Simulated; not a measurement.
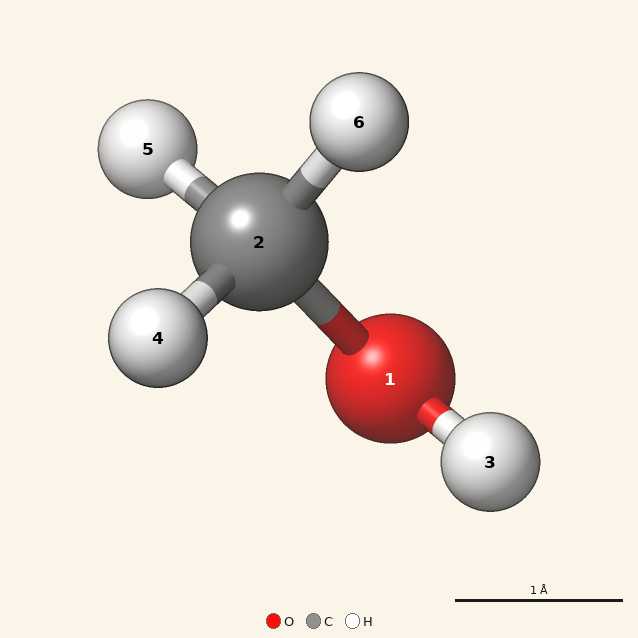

Atoms carry their numbers in the input. The computed structure is the end point of a PBE0-D4/def2-TZVP optimisation.

List the bonds and their lengths.

| bond | length (Å) |
| --- | --- |
| O1–C2 | 1.409 |
| O1–H3 | 0.959 |
| C2–H4 | 1.097 |
| C2–H5 | 1.090 |
| C2–H6 | 1.097 |

Time and hardware: the PBE0-D4/def2-TZVP relaxation behind this (6 atoms in its input) took 2.5 s on 4 threads of Arm Neoverse V2. The host was shared, and the program was a development build.
